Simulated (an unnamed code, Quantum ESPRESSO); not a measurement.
# honeycomb BP, 3 layers, AB stacking: response to a perpendicular field, part 3 of 6

Aim: how honeycomb BP, 3 layers, AB stacking screens a field along its normal, and what the field does to its bands.

Quantum ESPRESSO 7.5; plane-wave DFT, PBEsol, GBRV ultrasoft pseudopotentials; geometry and cross-check by the unnamed code with PAW datasets.

So far. Step 3 (Self-consistent run: no field): The run needed 13 iterations to bring the estimated error under 1e-09 Ry; the largest force on any atom, held or free, is 0.03 eV/Å. Step 4 (Electrostatic potential): The vacuum is flat to 0.1 meV/Å, so its level is well defined. Inside the slab the curve depends on the local part of the pseudopotentials; only the vacuum level has a meaning of its own.

### Step 5. Bands along a path: no field

A bands run reads the converged density and follows the path given under K_POINTS.

The input, f0.bands.in:

```
&control
  prefix = 'f0.bands'
  outdir = './out'
  pseudo_dir = './pseudo'
  calculation = 'bands'
  tefield = .true.
  dipfield = .true.
/
&system
  ibrav = 0
  nat = 6
  ntyp = 2
  ecutwfc = 40
  ecutrho = 200
  occupations = 'smearing'
  smearing = 'fd'
  degauss = 0.004
  edir = 3
  emaxpos = 0.97
  eopreg = 0.04
  eamp = 0.0
  nbnd = 18
/
&electrons
  conv_thr = 1e-07
  mixing_beta = 0.4
  electron_maxstep = 120
  mixing_mode = 'local-TF'
/
ATOMIC_SPECIES
  P   30.9738  p_pbesol_v1.5.uspp.F.UPF
  B   10.8100  b_pbesol_v1.4.uspp.F.UPF
CELL_PARAMETERS angstrom
  3.20152549905800 -0.00000000000000 -0.00000000000000
  -1.60076274952900 2.77260241304788 -0.00000000000000
  -0.00000000000000 -0.00000000000000 23.60000000000000
ATOMIC_POSITIONS crystal
  P   0.666666666667 0.333333333333 0.351918503283
  B   0.333333333333 0.666666666667 0.350950696106
  P   -0.000000000000 -0.000000000000 0.500016022310
  B   0.666666666667 0.333333333333 0.500016080763
  P   0.666666666667 0.333333333333 0.648065616959
  B   0.333333333333 0.666666666667 0.649033080579
K_POINTS crystal_b
4
  0.0000000000 0.0000000000 0.0000000000 14
  0.5000000000 0.0000000000 0.0000000000 14
  0.3333333333 0.3333333333 0.0000000000 14
  0.0000000000 0.0000000000 0.0000000000 1
```

On the command line:

```sh
$ cp -r out/f0.save out/f0.bands.save
$ cp out/f0.xml out/f0.bands.xml
$ OMP_NUM_THREADS=1 mpirun -n 4 pw.x -nk 4 -in f0.bands.in > f0.bands.out
```

What it wrote:

```text
[banner, memory and clock lines left out]
Program PWSCF v.7.5 starts

          URL

     Presently no symmetry can be used with electric field

     Atomic positions and unit cell read from directory:
     ./out/f0.bands.save/

     G-vector sticks info

     bravais-lattice index     =            0
     lattice parameter (alat)  =       6.0500  a.u.
     unit-cell volume          =    1413.6867 (a.u.)^3
     number of atoms/cell      =            6
     number of atomic types    =            2
     number of electrons       =        24.00
     number of Kohn-Sham states=           18
     kinetic-energy cutoff     =      40.0000  Ry
     charge density cutoff     =     200.0000  Ry
     Exchange-correlation= SLA  PW   PSX  PSC
                           (   1   4  10   8   0   0   0)

     celldm(1)=   6.050006  celldm(2)=   0.000000  celldm(3)=   0.000000
     celldm(4)=   0.000000  celldm(5)=   0.000000  celldm(6)=   0.000000

     crystal axes: (cart. coord. in units of alat)
               a(1) = (   1.000000  -0.000000  -0.000000 )
               a(2) = (  -0.500000   0.866025  -0.000000 )
               a(3) = (  -0.000000  -0.000000   7.371486 )

     reciprocal axes: (cart. coord. in units 2 pi/alat)
               b(1) = (  1.000000  0.577350  0.000000 )
               b(2) = (  0.000000  1.154701  0.000000 )
               b(3) = (  0.000000  0.000000  0.135658 )

     PseudoPot. # 1 for P  read from file:
     ./pseudo/p_pbesol_v1.5.uspp.F.UPF
     Pseudo is Ultrasoft + core correction, Zval =  5.0
     Generated by new atomic code, or converted to UPF format
     Using radial grid of  903 points,  6 beta functions with:
                l(1) =   0
                l(2) =   0
                l(3) =   1
                l(4) =   1
                l(5) =   2
                l(6) =   2
     Q(r) pseudized with  8 coefficients,  rinner =    1.300   1.300   1.300
                                                       1.300   1.300

     PseudoPot. # 2 for B  read from file:
     ./pseudo/b_pbesol_v1.4.uspp.F.UPF
     Pseudo is Ultrasoft + core correction, Zval =  3.0
     Generated by new atomic code, or converted to UPF format
     Using radial grid of  781 points,  4 beta functions with:
                l(1) =   0
                l(2) =   0
                l(3) =   1
                l(4) =   1
     Q(r) pseudized with  8 coefficients,  rinner =    1.100   1.100   1.100

     atomic species   valence    mass     pseudopotential
     P                 5.00    30.97380     P ( 1.00)
     B                 3.00    10.81000     B ( 1.00)

     No symmetry found

   Cartesian axes

     site n.     atom                  positions (alat units)
         1        P      tau(   1) = (   0.5000000   0.2886751   2.5941623  )
         2        B      tau(   2) = (  -0.0000000   0.5773503   2.5870281  )
         3        P      tau(   3) = (   0.0000000   0.0000000   3.6858610  )
         4        B      tau(   4) = (   0.5000000   0.2886751   3.6858615  )
         5        P      tau(   5) = (   0.5000000   0.2886751   4.7772065  )
         6        B      tau(   6) = (  -0.0000000   0.5773503   4.7843382  )

     number of k points=    43  Fermi-Dirac smearing, width (Ry)=  0.0040
                       cart. coord. in units 2pi/alat
        k(    1) = (   0.0000000   0.0000000   0.0000000), wk =   0.0465116
        k(    2) = (   0.0357143   0.0206197   0.0000000), wk =   0.0465116
        k(    3) = (   0.0714286   0.0412393   0.0000000), wk =   0.0465116
        k(    4) = (   0.1071429   0.0618590   0.0000000), wk =   0.0465116
        k(    5) = (   0.1428571   0.0824786   0.0000000), wk =   0.0465116
        k(    6) = (   0.1785714   0.1030983   0.0000000), wk =   0.0465116
        k(    7) = (   0.2142857   0.1237179   0.0000000), wk =   0.0465116
        k(    8) = (   0.2500000   0.1443376   0.0000000), wk =   0.0465116
        k(    9) = (   0.2857143   0.1649572   0.0000000), wk =   0.0465116
        k(   10) = (   0.3214286   0.1855769   0.0000000), wk =   0.0465116
        k(   11) = (   0.3571429   0.2061965   0.0000000), wk =   0.0465116
        k(   12) = (   0.3928571   0.2268162   0.0000000), wk =   0.0465116
        k(   13) = (   0.4285714   0.2474358   0.0000000), wk =   0.0465116
        k(   14) = (   0.4642857   0.2680555   0.0000000), wk =   0.0465116
        k(   15) = (   0.5000000   0.2886751   0.0000000), wk =   0.0465116
        k(   16) = (   0.4880952   0.3092948   0.0000000), wk =   0.0465116
        k(   17) = (   0.4761905   0.3299144   0.0000000), wk =   0.0465116
        k(   18) = (   0.4642857   0.3505341   0.0000000), wk =   0.0465116
        k(   19) = (   0.4523810   0.3711537   0.0000000), wk =   0.0465116
        k(   20) = (   0.4404762   0.3917734   0.0000000), wk =   0.0465116
        k(   21) = (   0.4285714   0.4123930   0.0000000), wk =   0.0465116
        k(   22) = (   0.4166667   0.4330127   0.0000000), wk =   0.0465116
        k(   23) = (   0.4047619   0.4536324   0.0000000), wk =   0.0465116
        k(   24) = (   0.3928571   0.4742520   0.0000000), wk =   0.0465116
        k(   25) = (   0.3809524   0.4948717   0.0000000), wk =   0.0465116
        k(   26) = (   0.3690476   0.5154913   0.0000000), wk =   0.0465116
        k(   27) = (   0.3571429   0.5361110   0.0000000), wk =   0.0465116
        k(   28) = (   0.3452381   0.5567306   0.0000000), wk =   0.0465116
        k(   29) = (   0.3333333   0.5773503   0.0000000), wk =   0.0465116
        k(   30) = (   0.3095238   0.5361110   0.0000000), wk =   0.0465116
        k(   31) = (   0.2857143   0.4948717   0.0000000), wk =   0.0465116
        k(   32) = (   0.2619048   0.4536324   0.0000000), wk =   0.0465116
        k(   33) = (   0.2380952   0.4123930   0.0000000), wk =   0.0465116
        k(   34) = (   0.2142857   0.3711537   0.0000000), wk =   0.0465116
        k(   35) = (   0.1904762   0.3299144   0.0000000), wk =   0.0465116
        k(   36) = (   0.1666667   0.2886751   0.0000000), wk =   0.0465116
        k(   37) = (   0.1428571   0.2474358   0.0000000), wk =   0.0465116
        k(   38) = (   0.1190476   0.2061965   0.0000000), wk =   0.0465116
        k(   39) = (   0.0952381   0.1649572   0.0000000), wk =   0.0465116
        k(   40) = (   0.0714286   0.1237179   0.0000000), wk =   0.0465116
        k(   41) = (   0.0476190   0.0824786   0.0000000), wk =   0.0465116
        k(   42) = (   0.0238095   0.0412393   0.0000000), wk =   0.0465116
        k(   43) = (   0.0000000   0.0000000   0.0000000), wk =   0.0465116

     Dense  grid:    67659 G-vectors     FFT dimensions: (  27,  27, 216)

     Smooth grid:    48251 G-vectors     FFT dimensions: (  25,  25, 180)

[...]
3.8917   4.5916

          k = 0.3214 0.1856 0.0000 (  6042 PWs)   bands (ev):

   -12.8531 -12.7369 -12.4853  -6.8463  -6.7735  -6.5837  -3.9468  -3.7722
    -3.7359  -3.5784  -3.0878  -1.9995   2.4492   2.4915   2.8355   2.9062
     3.2444   3.9646

          k = 0.3571 0.2062 0.0000 (  6056 PWs)   bands (ev):

   -12.5208 -12.4123 -12.1683  -7.4547  -7.3796  -7.1872  -3.9231  -3.8857
    -3.7269  -3.5607  -2.7280  -1.7001   1.9291   2.3190   2.5291   2.5543
     2.8737   3.3645

          k = 0.3929 0.2268 0.0000 (  6060 PWs)   bands (ev):

   -12.1782 -12.0810 -11.8484  -8.0072  -7.9343  -7.7434  -4.0430  -4.0047
    -3.8449  -3.1508  -2.3563  -1.4327   1.4043   1.8834   2.2708   2.3661
     2.7492   2.8315

          k = 0.4286 0.2474 0.0000 (  6058 PWs)   bands (ev):

   -11.8492 -11.7691 -11.5549  -8.4708  -8.4079  -8.2253  -4.1299  -4.0910
    -3.9305  -2.7348  -1.9997  -1.2666   1.0364   1.3727   2.0666   2.1788
     2.5044   2.6712

          k = 0.4643 0.2681 0.0000 (  6058 PWs)   bands (ev):

   -11.5834 -11.5272 -11.3401  -8.7904  -8.7476  -8.5820  -4.1825  -4.1432
    -3.9824  -2.3599  -1.7150  -1.2726   0.9225   0.9891   1.6711   2.1270
     2.3951   2.6253

          k = 0.5000 0.2887 0.0000 (  6088 PWs)   bands (ev):

   -11.4721 -11.4315 -11.2625  -8.9037  -8.8761  -8.7231  -4.2001  -4.1607
    -3.9997  -2.1765  -1.5990  -1.3401   0.8396   0.9664   1.4552   2.1100
     2.3677   2.6101

          k = 0.4881 0.3093 0.0000 (  6068 PWs)   bands (ev):

   -11.4666 -11.4262 -11.2572  -8.8989  -8.8713  -8.7185  -4.2401  -4.2000
    -4.0382  -2.1693  -1.5920  -1.3333   0.8405   0.9689   1.4529   2.1623
     2.4165   2.6607

          k = 0.4762 0.3299 0.0000 (  6050 PWs)   bands (ev):

   -11.4502 -11.4101 -11.2413  -8.8844  -8.8571  -8.7047  -4.3557  -4.3137
    -4.1496  -2.1479  -1.5709  -1.3128   0.8424   0.9759   1.4439   2.3152
     2.5610   2.8090

          k = 0.4643 0.3505 0.0000 (  6042 PWs)   bands (ev):

   -11.4232 -11.3837 -11.2152  -8.8605  -8.8336  -8.6821  -4.5356  -4.4912
    -4.3238  -2.1122  -1.5359  -1.2789   0.8439   0.9866   1.4238   2.5574
     2.7940   3.0450

          k = 0.4524 0.3712 0.0000 (  6050 PWs)   bands (ev):

   -11.3858 -11.3471 -11.1792  -8.8275  -8.8013  -8.6512  -4.7651  -4.7180
    -4.5472  -2.0625  -1.4870  -1.2319   0.8431   0.9997   1.3890   2.8739
     3.1034   3.3553

          k = 0.4405 0.3918 0.0000 (  6058 PWs)   bands (ev):

   -11.3386 -11.3010 -11.1339  -8.7862  -8.7608  -8.6126  -5.0288  -4.9795
    -4.8056  -1.9990  -1.4245  -1.1724   0.8378   1.0131   1.3371   3.2489
     3.4753   3.7254

          k = 0.4286 0.4124 0.0000 (  6060 PWs)   bands (ev):

   -11.2823 -11.2463 -11.0801  -8.7374  -8.7132  -8.5675  -5.3123  -5.2619
    -5.0858  -1.9220  -1.3486  -1.1010   0.8254   1.0237   1.2675   3.6670
     3.8958   4.1409

          k = 0.4167 0.4330 0.0000 (  6064 PWs)   bands (ev):

   -11.2180 -11.1840 -11.0192  -8.6825  -8.6599  -8.5176  -5.6032  -5.5533
    -5.3762  -1.8317  -1.2599  -1.0185   0.8031   1.0222   1.1852   4.1130
     4.3522   4.5865

          k = 0.4048 0.4536 0.0000 (  6076 PWs)   bands (ev):

   -11.1472 -11.1157 -10.9527  -8.6236  -8.6030  -8.4654  -5.8895  -5.8424
    -5.6661  -1.7290  -1.1591  -0.9265   0.7677   0.9763   1.1197   4.5683
     4.8327   5.0419

          k = 0.3929 0.4743 0.0000 (  6078 PWs)   bands (ev):

   -11.0720 -11.0437 -10.8831  -8.5636  -8.5457  -8.4142  -6.1595  -6.1184
    -5.9450  -1.6148  -1.0474  -0.8276   0.7166   0.8595   1.0963   4.9968
     5.3241   5.4664

          k = 0.3810 0.4949 0.0000 (  6090 PWs)   bands (ev):

   -10.9953 -10.9710 -10.8137  -8.5070  -8.4924  -8.3687  -6.4009  -6.3695
    -6.2020  -1.4909  -0.9270  -0.7261   0.6482   0.7057   1.0841   5.2938
     5.8046   5.8081

          k = 0.3690 0.5155 0.0000 (  6086 PWs)   bands (ev):

   -10.9213 -10.9020 -10.7489  -8.4599  -8.4486  -8.3337  -6.6004  -6.5827
    -6.4243  -1.3604  -0.8022  -0.6305   0.5396   0.5638   1.0680   5.3550
     6.0218   6.1495

          k = 0.3571 0.5361 0.0000 (  6098 PWs)   bands (ev):

   -10.8563 -10.8425 -10.6944  -8.4290  -8.4200  -8.3129  -6.7461  -6.7444
    -6.5969  -1.2304  -0.6814  -0.5561   0.3855   0.4705   1.0462   5.3141
     5.9940   6.3243

          k = 0.3452 0.5567 0.0000 (  6096 PWs)   bands (ev):

   -10.8088 -10.8002 -10.6571  -8.4173  -8.4086  -8.3056  -6.8431  -6.8317
    -6.7052  -1.1177  -0.5829  -0.5241   0.2782   0.3869   1.0233   5.2723
     5.9955   6.2015

          k = 0.3333 0.5774 0.0000 (  6084 PWs)   bands (ev):

   -10.7901 -10.7841 -10.6433  -8.4171  -8.4078  -8.3056  -6.8752  -6.8591
    -6.7408  -1.0647  -0.5409  -0.5271   0.2439   0.3491   1.0115   5.2567
     6.0063   6.1488

          k = 0.3095 0.5361 0.0000 (  6098 PWs)   bands (ev):

   -10.8825 -10.8625 -10.7075  -8.3820  -8.3747  -8.2723  -6.7680  -6.7609
    -6.6269  -1.3114  -0.7232  -0.4531   0.3212   0.5225   1.1021   5.3148
     6.0101   6.3040

          k = 0.2857 0.4949 0.0000 (  6092 PWs)   bands (ev):

   -11.1515 -11.1008 -10.9141  -8.2220  -8.2104  -8.1018  -6.5088  -6.5065
    -6.3593  -1.8064  -1.1283  -0.4901   0.5641   0.9230   1.4090   5.4406
     6.1399   6.2555

          k = 0.2619 0.4536 0.0000 (  6074 PWs)   bands (ev):

   -11.5291 -11.4522 -11.2387  -7.9195  -7.8992  -7.7803  -6.1609  -6.1542
    -6.0047  -2.3477  -1.6022  -0.7569   1.0041   1.4271   1.8660   5.4792
     5.8637   5.9854

          k = 0.2381 0.4124 0.0000 (  6062 PWs)   bands (ev):

   -11.9486 -11.8538 -11.6224  -7.5013  -7.4750  -7.3487  -5.7517  -5.7434
    -5.5939  -2.8812  -2.0867  -1.1232   1.5565   1.9980   2.4118   5.2658
     5.4787   5.5389

          k = 0.2143 0.3712 0.0000 (  6036 PWs)   bands (ev):

   -12.3694 -12.2625 -12.0195  -6.9981  -6.9690  -6.8387  -5.3013  -5.2931
    -5.1447  -3.3858  -2.5554  -1.5160   2.1781   2.6214   3.0177   4.9210
     5.1082   5.1330

          k = 0.1905 0.3299 0.0000 (  6032 PWs)   bands (ev):

   -12.7694 -12.6539 -12.4029  -6.4317  -6.4020  -6.2704  -4.8248  -4.8178
    -4.6708  -3.8502  -2.9931  -1.9017   2.8466   3.2850   3.6572   4.5786
     4.7671   4.8030

          k = 0.1667 0.2887 0.0000 (  6028 PWs)   bands (ev):

   -13.1361 -13.0143 -12.7574  -5.8178  -5.7890  -5.6581  -4.3462  -4.3366
    -4.2535  -4.1862  -3.3904  -2.2624   3.5209   3.9477   4.2036   4.2816
     4.5061   4.7068

          k = 0.1429 0.2474 0.0000 (  6018 PWs)   bands (ev):

   -13.4621 -13.3356 -13.0743  -5.1705  -5.1437  -5.0159  -4.6400  -3.8529
    -3.8452  -3.7489  -3.6979  -2.5872   3.9156   4.0464   4.1331   4.5372
     4.6302   4.8055

          k = 0.1190 0.2062 0.0000 (  6020 PWs)   bands (ev):

   -13.7430 -13.6129 -13.3481  -4.9555  -4.5063  -4.4795  -4.3713  -4.0267
    -3.3926  -3.3872  -3.2491  -2.8692   3.8776   3.8784   3.9778   4.3470
     4.7531   5.2249

          k = 0.0952 0.1650 0.0000 (  6014 PWs)   bands (ev):

   -13.9757 -13.8428 -13.5755  -5.2147  -4.3150  -3.8404  -3.8207  -3.6806
    -3.1082  -2.9769  -2.9690  -2.8372   3.7527   3.8282   3.8715   4.1616
     4.4786   5.0360

          k = 0.0714 0.1237 0.0000 (  6010 PWs)   bands (ev):

   -14.1583 -14.0235 -13.7542  -5.4178  -4.5040  -3.2923  -3.2143  -3.1965
    -3.0670  -2.6274  -2.6228  -2.4913   3.6206   3.8393   3.8634   4.1002
     4.2653   4.7597

          k = 0.0476 0.0825 0.0000 (  5996 PWs)   bands (ev):

   -14.2896 -14.1533 -13.8827  -5.5635  -4.6435  -3.4253  -2.6733  -2.6596
    -2.5356  -2.3627  -2.3602  -2.2306   3.5012   3.9010   3.9370   4.1234
     4.1381   4.4659

          k = 0.0238 0.0412 0.0000 (  5971 PWs)   bands (ev):

   -14.3687 -14.2316 -13.9602  -5.6511  -4.7279  -3.5059  -2.2914  -2.2812
    -2.2104  -2.1974  -2.1493  -2.0698   3.4221   3.9391   4.0457   4.0931
     4.2017   4.2316

          k = 0.0000 0.0000 0.0000 (  5945 PWs)   bands (ev):

   -14.3951 -14.2577 -13.9861  -5.6804  -4.7561  -3.5329  -2.1504  -2.1504
    -2.1423  -2.1423  -2.0163  -2.0163   3.3946   3.9306   4.1044   4.1044
     4.1227   4.1227

     XML data file, pseudopotentials, collected wavefunctions

[key lines of the parts left out:]
Dipole field          0.0000 Ry au,
```

This step gave:

| Property | Result |
| --- | --- |
| valence top, on the run's zero | -0.4531 eV |
| gap by band count | 0.6971 eV |

Band numbers count within the set of bands kept for display. Electronic bands along the path, in eV, zero at the highest filled level of the SCF mesh; v1 is the highest filled band, c1 the lowest empty one:

| point | v4 | v3 | v2 | v1 | c1 | c2 | c3 | c4 |
| --- | --- | --- | --- | --- | --- | --- | --- | --- |
| Γ | -1.62 | -1.62 | -1.49 | -1.49 | 3.92 | 4.46 | 4.63 | 4.63 |
| M | -3.47 | -1.65 | -1.07 | -0.81 | 1.37 | 1.49 | 1.98 | 2.64 |
| K | -6.21 | -0.54 | -0.01 | 0.00 | 0.77 | 0.88 | 1.54 | 5.78 |
| Γ | -1.62 | -1.62 | -1.49 | -1.49 | 3.92 | 4.46 | 4.63 | 4.63 |

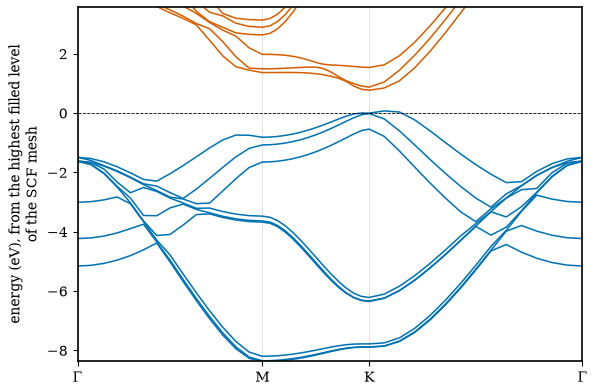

Electronic bands along the path; lines of filled and empty bands in two colours.

Along this path the valence top lies near K and the conduction bottom at K.

### Step 6. Self-consistent run: field 0.1 V/Å

eamp is the field in Hartree atomic units (1 a.u. = 51.42 V/Å). With dipfield on, it is the field in the vacuum beside an isolated sheet. The run starts from the density of the one before.

The input, f1.in:

```
&control
  prefix = 'f1'
  outdir = './out'
  pseudo_dir = './pseudo'
  calculation = 'scf'
  tprnfor = .true.
  tefield = .true.
  dipfield = .true.
/
&system
  ibrav = 0
  nat = 6
  ntyp = 2
  ecutwfc = 40
  ecutrho = 200
  occupations = 'smearing'
  smearing = 'fd'
  degauss = 0.004
  edir = 3
  emaxpos = 0.97
  eopreg = 0.04
  eamp = 0.00194469
/
&electrons
  conv_thr = 1e-09
  mixing_beta = 0.4
  electron_maxstep = 120
  mixing_mode = 'plain'
  startingpot = 'file'
/
ATOMIC_SPECIES
  P   30.9738  p_pbesol_v1.5.uspp.F.UPF
  B   10.8100  b_pbesol_v1.4.uspp.F.UPF
CELL_PARAMETERS angstrom
  3.20152549905800 -0.00000000000000 -0.00000000000000
  -1.60076274952900 2.77260241304788 -0.00000000000000
  -0.00000000000000 -0.00000000000000 23.60000000000000
ATOMIC_POSITIONS crystal
  P   0.666666666667 0.333333333333 0.351918503283
  B   0.333333333333 0.666666666667 0.350950696106
  P   -0.000000000000 -0.000000000000 0.500016022310
  B   0.666666666667 0.333333333333 0.500016080763
  P   0.666666666667 0.333333333333 0.648065616959
  B   0.333333333333 0.666666666667 0.649033080579
K_POINTS automatic
  12 12 1 0 0 0
```

On the command line:

```sh
$ cp -r out/f0.save out/f1.save
$ OMP_NUM_THREADS=1 mpirun -n 4 pw.x -nk 4 -in f1.in > f1.out
```

What it wrote:

```text
[banner, memory and clock lines left out]
Program PWSCF v.7.5 starts
[...]
number of electrons       =        24.00
     number of Kohn-Sham states=           16
     kinetic-energy cutoff     =      40.0000  Ry
     charge density cutoff     =     200.0000  Ry
[...]
number of k points=    74  Fermi-Dirac smearing, width (Ry)=  0.0040
[...]
Dense  grid:    67659 G-vectors     FFT dimensions: (  27,  27, 216)
[...]
The initial density is read from file :
[...]
negative rho (up, down):  1.767E-04 0.000E+00
[...]
Starting wfcs are   24 randomized atomic wfcs
[...]
negative rho (up, down):  1.770E-04 0.000E+00
[...]
estimated scf accuracy    <       0.00666521 Ry
[...]
negative rho (up, down):  1.772E-04 0.000E+00
[...]
estimated scf accuracy    <       0.03192356 Ry
[...]
negative rho (up, down):  1.774E-04 0.000E+00
[...]
estimated scf accuracy    <       0.00004670 Ry
[...]
negative rho (up, down):  1.771E-04 0.000E+00
[...]
estimated scf accuracy    <       0.00001751 Ry
[...]
negative rho (up, down):  1.770E-04 0.000E+00
[...]
estimated scf accuracy    <       0.00000172 Ry
[...]
negative rho (up, down):  1.769E-04 0.000E+00
[...]
estimated scf accuracy    <       0.00000019 Ry
[...]
negative rho (up, down):  1.768E-04 0.000E+00
[...]
estimated scf accuracy    <       0.00000007 Ry
[...]
negative rho (up, down):  1.767E-04 0.000E+00
[...]
estimated scf accuracy    <       0.00000003 Ry
[...]
negative rho (up, down):  1.767E-04 0.000E+00
[...]
estimated scf accuracy    <          4.4E-09 Ry
[...]
negative rho (up, down):  1.766E-04 0.000E+00
[...]
Computed dipole along edir(3) :
        Dipole                0.0811 Ry au,          0.2062 Debye
        Dipole field          0.0007 Ry au,
        E field amplitude [Ha a.u.]:  1.9447E-03
        Potential amp.        0.1048 Ry
        Total length         42.8136 bohr
[...]
the Fermi energy is    -0.0994 ev
!    total energy              =     -65.49449010 Ry
     estimated scf accuracy    <          9.3E-11 Ry
     smearing contrib. (-TS)   =      -0.00000400 Ry
     internal energy E=F+TS    =     -65.49448609 Ry
[...]
one-electron contribution =    -554.04653287 Ry
     hartree contribution      =     282.51881842 Ry
     xc contribution           =     -26.36047639 Ry
     ewald contribution        =     232.39396180 Ry
     electric field correction =      -0.00025705 Ry
     convergence has been achieved in  10 iterations
     negative rho (up, down):  1.766E-04 0.000E+00
[...]
Total force =     0.002004     Total SCF correction =     0.000020
[...]
```

Numbers from this step:

- free energy: -891.0979 eV
- Fermi energy: -0.0994 eV
- dipole along the normal: 0.04293 e·Å
- valence top, on the run's zero: -0.5125 eV
- conduction bottom, on the run's zero: 0.2382 eV
- gap by band count: 0.7507 eV

The dipole goes from 0.0000 to 0.0429 e Å, 0.4293 e Å per V/Å.

(Continued in part 4 of 6.)

[Logs are printed without paths, hosts, clocks, repeated set-up lines and the standing remarks that a program may print on its own settings, such as how far it seeks lower states.]

[Hosts, paths, dates, database ids (printed as entryN), source tags and the programs' standing remarks are cut or masked in the printed files.]

[Maps of the electrostatic potential energy from the unnamed code leave out the sawtooth potential of an applied field or a dipole correction, so their vacuum need not be flat; planar profiles and work functions include it.]
